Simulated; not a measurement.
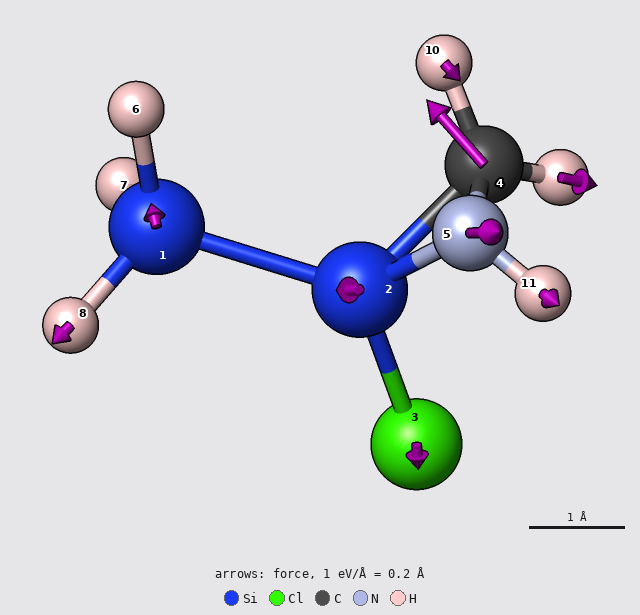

Starting geometry of CH6ClNSi2 (coarse preliminary run) with the computed forces as purple arrows. A ball-and-stick model, seen face on.

The start comes from a force field.

All numbers below come from RKS PBE-D4/def2-SVP.

The input:
```yaml
crystal:
  periodic: [false, false, false]
  atoms:
    - {symbol: Si, position_ang: [-0.922100, -1.719400, 0.133900]}
    - {symbol: Si, position_ang: [0.590700, -0.129000, -0.303400]}
    - {symbol: Cl, position_ang: [1.601500, -0.125100, -2.053100]}
    - {symbol: C, position_ang: [0.140700, 1.624900, 0.121100]}
    - {symbol: N, position_ang: [1.168400, 0.971800, 0.801900]}
    - {symbol: H, position_ang: [-1.562500, -1.520000, 1.480400]}
    - {symbol: H, position_ang: [-2.072400, -1.583200, -0.842000]}
    - {symbol: H, position_ang: [-0.384100, -3.038800, 0.016100]}
    - {symbol: H, position_ang: [0.306700, 2.393900, -0.561000]}
    - {symbol: H, position_ang: [-0.857300, 1.718300, 0.695000]}
    - {symbol: H, position_ang: [2.055800, 1.349500, 0.531800]}
basis:
  gaussian: {orbitals: def2-SVP}
hamiltonian: {xc: pbe, dispersion: d4}
relax: {f_tol: 0.03, max_steps: 200}
```

Command:
```bash
dft run in.yaml --threads 4 --pin off --events-out ev --progress --plain --max-ram 10444MiB
```

Q: What follows when this structure is relaxed?

A: It isn't relaxed: the largest force vector, on C4, is 4.74 eV/Å. The final displacements have little in common with the starting forces (cosine between the two patterns 0.14). The energy falls by 0.872 eV in 9 geometry steps. Largest force component: 4.5 eV/Å at the start, 0.024 eV/Å at the end. The atom that moves furthest after the best rigid fit is H10 (0.54 Å). Largest moves by element: H 0.54 Å, Cl 0.46 Å, Si 0.38 Å, C 0.19 Å, N 0.10 Å. Some distances before and after: C4–N5 1.395 → 1.494 Å, Si1–Si2 2.238 → 2.333 Å, Si2–Cl3 2.021 → 2.095 Å, Si1–H8 1.430 → 1.504 Å. Bond angles that change, for instance: Si2–N5–H11 112.2° → 131.0°, Si1–Si2–C4 117.5° → 130.7°, Si2–C4–H10 113.5° → 125.2°. The run took 13 s on 4 threads of Intel Xeon Platinum 8488C, on a shared host.
